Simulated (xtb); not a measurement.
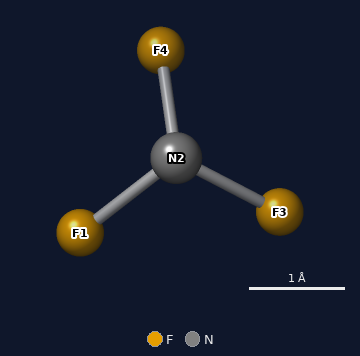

**Figure 1.** The structure as given in the input (ball-and-stick view, seen on its broad side; atoms are numbered from 1 in the order of the input). Bond lengths as drawn: F–N 1.36 Å.

## Run report: NF3, geometry relaxation (part 1 of 2)

The run: geometry relaxation of NF3. Method and program: GFN2-xTB (xtb 6.7.1 later snapshot).

The geometry comes from this level: PBE0-D4/def2-TZVP.

### Input file (struc.xyz)
```
4
F3N
F      0.61401000     0.00034000     1.06693000
N      0.35342000    -0.07415000    -0.26625000
F     -0.63628000    -1.00649000    -0.31224000
F     -0.33115000     1.08031000    -0.48844000
```

Command:
```bash
xtb --opt vtight --gfn 2 --parallel 1 -- struc.xyz > xtb.out 2> xtb.err
```

### Output
```
* xtb version 6.7.1
   ID    Z sym.   atoms
    1    9 F      1, 3, 4
    2    7 N      2

           -------------------------------------------------
          |                Calculation Setup                |
           -------------------------------------------------

          program call               : xtb --opt vtight --gfn 2 --parallel 1 -- struc.xyz
          coordinate file            : struc.xyz
          omp threads                :                     1

           -------------------------------------------------
          |                 G F N 2 - x T B                 |
           -------------------------------------------------

      * Hamiltonian:
        H0-scaling (s, p, d)           1.850000    2.230000    2.230000
        zeta-weighting                 0.500000
      * Dispersion:
        s8                             2.700000
        a1                             0.520000
        a2                             5.000000
        s9                             5.000000
      * Repulsion:
        kExp                           1.500000    1.000000
        rExp                           1.000000
      * Coulomb:
        alpha                          2.000000
        third order                    shell-resolved
        anisotropic                    true
        a3                             3.000000
        a5                             4.000000
        cn-shift                       1.200000
        cn-exp                         4.000000
        max-rad                        5.000000

          ...................................................
          :                      SETUP                      :
          :.................................................:
          :  # basis functions                  16          :
          :  # atomic orbitals                  16          :
          :  # shells                            8          :
          :  # electrons                        26          :
          :  max. iterations                   250          :
          :  Hamiltonian                  GFN2-xTB          :
          :  restarted?                      false          :
          :  GBSA solvation                  false          :
          :  PC potential                    false          :
          :  electronic temp.          300.0000000     K    :
          :  accuracy                    1.0000000          :
          :  -> integral cutoff          0.2500000E+02      :
          :  -> integral neglect         0.1000000E-07      :
          :  -> SCF convergence          0.1000000E-05 Eh   :
          :  -> wf. convergence          0.1000000E-03 e    :
          :  Broyden damping             0.4000000          :
          :  net charge                          0          :
          :  unpaired electrons                  0          :
          ...................................................

 iter      E             dE          RMSdq      gap      omega  full diag
   1    -16.8955532 -0.168956E+02  0.731E+00    9.75       0.0  T
   2    -16.9605361 -0.649829E-01  0.283E+00    9.35       1.0  T
   3    -16.9625800 -0.204386E-02  0.152E+00    9.25       1.0  T
   4    -16.9629202 -0.340205E-03  0.198E-01    9.21       1.0  T
   5    -16.9629206 -0.435004E-06  0.484E-02    9.24       1.0  T
   6    -16.9629223 -0.170145E-05  0.166E-03    9.23      30.2  T
   7    -16.9629223  0.953474E-09  0.112E-03    9.23      44.7  T
   8    -16.9629223 -0.167870E-08  0.849E-05    9.23     589.0  T
   9    -16.9629223 -0.704858E-11  0.109E-05    9.23    4591.7  T

   *** convergence criteria satisfied after 9 iterations ***

         #    Occupation            Energy/Eh            Energy/eV
      -------------------------------------------------------------
         1        2.0000           -0.9118435             -24.8125
       ...           ...                  ...                  ...
         7        2.0000           -0.6401259             -17.4187
         8        2.0000           -0.5830946             -15.8668
         9        2.0000           -0.5830938             -15.8668
        10        2.0000           -0.5668349             -15.4244
        11        2.0000           -0.5662057             -15.4072
        12        2.0000           -0.5662048             -15.4072
        13        2.0000           -0.5010114             -13.6332 (HOMO)
        14                         -0.1616674              -4.3992 (LUMO)
        15                         -0.1616308              -4.3982
        16                         -0.1616163              -4.3978
      -------------------------------------------------------------
                  HL-Gap            0.3393441 Eh            9.2340 eV
             Fermi-level           -0.3313394 Eh           -9.0162 eV

 SCC (total)                   0 d,  0 h,  0 min,  0.003 sec
 SCC setup                      ...        0 min,  0.000 sec (  3.050%)
 Dispersion                     ...        0 min,  0.000 sec (  0.910%)
 classical contributions        ...        0 min,  0.000 sec (  0.245%)
 integral evaluation            ...        0 min,  0.000 sec ( 11.148%)
 iterations                     ...        0 min,  0.002 sec ( 59.075%)
 molecular gradient             ...        0 min,  0.001 sec ( 19.642%)
 printout                       ...        0 min,  0.000 sec (  5.411%)

         :::::::::::::::::::::::::::::::::::::::::::::::::::::
         ::                     SUMMARY                     ::
         :::::::::::::::::::::::::::::::::::::::::::::::::::::
         :: total energy             -16.952465382511 Eh    ::
         :: gradient norm              0.011493156708 Eh/a0 ::
         :: HOMO-LUMO gap              9.234021776112 eV    ::
         ::.................................................::
         :: SCC energy               -16.962922326322 Eh    ::
         :: -> isotropic ES            0.015611928338 Eh    ::
         :: -> anisotropic ES          0.014249341878 Eh    ::
         :: -> anisotropic XC         -0.013727993159 Eh    ::
         :: -> dispersion             -0.000935745893 Eh    ::
         :: repulsion energy           0.010456943811 Eh    ::
         :: add. restraining           0.000000000000 Eh    ::
         :: total charge              -0.000000000000 e     ::
         :::::::::::::::::::::::::::::::::::::::::::::::::::::

      -----------------------------------------------------------
     |                   =====================                   |
     |                        A N C O P T                        |
     |                   =====================                   |
     |               Approximate Normal Coordinate               |
     |                Rational Function Optimizer                |
      -----------------------------------------------------------

          ...................................................
          :                      SETUP                      :
          :.................................................:
          :   optimization level         verytight          :
          :   max. optcycles                   200          :
          :   ANC micro-cycles                  20          :
          :   degrees of freedom                 6          :
          :.................................................:
          :   RF solver                   davidson          :
          :   write xtbopt.log                true          :
          :   linear?                        false          :
          :   energy convergence         0.1000000E-06 Eh   :
          :   grad. convergence          0.2000000E-03 Eh/α :
          :   maximum RF displ.          1.0000000          :
          :   Hlow (freq-cutoff)         0.1000000E-01      :
          :   Hmax (freq-cutoff)         5.0000000          :
          :   S6 in model hess.         20.0000000          :
          ...................................................

generating ANC from exact Hessian ...
Using Lindh-Hessian (1995)
 Shifting diagonal of input Hessian by    0.0000000000000000
 Lowest  eigenvalues of input Hessian
    0.000000    0.000000    0.000000    0.000000    0.000000    0.000000
    0.214469    0.214490    0.262467    1.140318    1.470338    1.470395
 Highest eigenvalues
    0.214469    0.214490    0.262467    1.140318    1.470338    1.470395

........................................................................
.............................. CYCLE    1 ..............................
........................................................................

 iter      E             dE          RMSdq      gap      omega  full diag
   1    -16.9629223 -0.169629E+02  0.215E-06    9.23       0.0  T
   2    -16.9629223 -0.106581E-13  0.986E-07    9.23   50713.1  T
   3    -16.9629223  0.000000E+00  0.549E-07    9.23   91084.5  T
     SCC iter.                  ...        0 min,  0.001 sec
     gradient                   ...        0 min,  0.001 sec
 * total energy  :   -16.9524654 Eh     change       -0.2842171E-13 Eh
   gradient norm :     0.0114932 Eh/α   predicted     0.0000000E+00 (-100.00%)
   displ. norm   :     0.0386714 α      lambda       -0.4136126E-03
   maximum displ.:     0.0383685 α      in ANC's #3, #4, #1, ...

........................................................................
.............................. CYCLE    2 ..............................
........................................................................

 iter      E             dE          RMSdq      gap      omega  full diag
   1    -16.9632481 -0.169632E+02  0.990E-02    9.01       0.0  T
   2    -16.9632498 -0.169896E-05  0.560E-02    9.00       1.0  T
   3    -16.9632499 -0.944666E-07  0.120E-02    9.00       4.2  T
   4    -16.9632500 -0.243073E-07  0.150E-03    9.00      33.3  T
   5    -16.9632500 -0.121506E-09  0.615E-05    9.00     813.7  T
   6    -16.9632500 -0.429878E-12  0.330E-05    9.00    1515.6  T
     SCC iter.                  ...        0 min,  0.001 sec
     gradient                   ...        0 min,  0.001 sec
 * total energy  :   -16.9526924 Eh     change       -0.2269875E-03 Eh
   gradient norm :     0.0015469 Eh/α   predicted    -0.2071152E-03 (  -8.75%)
   displ. norm   :     0.0064442 α      lambda       -0.5415068E-05
   maximum displ.:     0.0061920 α      in ANC's #3, #4, #1, ...

........................................................................
.............................. CYCLE    3 ..............................
........................................................................

 iter      E             dE          RMSdq      gap      omega  full diag
   1    -16.9633058 -0.169633E+02  0.202E-02    8.97       0.0  T
   2    -16.9633058 -0.186308E-07  0.117E-02    8.97       4.3  T
   3    -16.9633058 -0.150307E-08  0.112E-03    8.97      44.8  T
   4    -16.9633058 -0.401648E-09  0.217E-04    8.97     230.6  T
   5    -16.9633058 -0.201439E-11  0.832E-06    8.97    6010.7  T
     SCC iter.                  ...        0 min,  0.000 sec
     gradient                   ...        0 min,  0.000 sec
 * total energy  :   -16.9526948 Eh     change       -0.2412793E-05 Eh
   gradient norm :     0.0005161 Eh/α   predicted    -0.2707163E-05 (  12.20%)
   displ. norm   :     0.0021571 α      lambda       -0.7398390E-06
   maximum displ.:     0.0021555 α      in ANC's #3, #4, #5, ...

........................................................................
.............................. CYCLE    4 ..............................
........................................................................

 iter      E             dE          RMSdq      gap      omega  full diag
   1    -16.9633092 -0.169633E+02  0.503E-03    8.98       0.0  T
   2    -16.9633092 -0.905347E-08  0.277E-03    8.98      18.0  T
   3    -16.9633092 -0.483361E-09  0.902E-04    8.98      55.4  T
   4    -16.9633092 -0.849987E-10  0.911E-05    8.98     548.6  T
     SCC iter.                  ...        0 min,  0.000 sec
     gradient                   ...        0 min,  0.001 sec
 * total energy  :   -16.9526954 Eh     change       -0.5733574E-06 Eh
   gradient norm :     0.0000673 Eh/α   predicted    -0.3697391E-06 ( -35.51%)
   displ. norm   :     0.0001380 α      lambda       -0.6450797E-08
   maximum displ.:     0.0001012 α      in ANC's #3, #4, #5, ...

........................................................................
.............................. CYCLE    5 ..............................
........................................................................
```

Cost: the xtb run behind this (4 atoms in its input) needed 0.04 s of wall time on one thread of Arm Neoverse N1. The host was shared with other jobs.
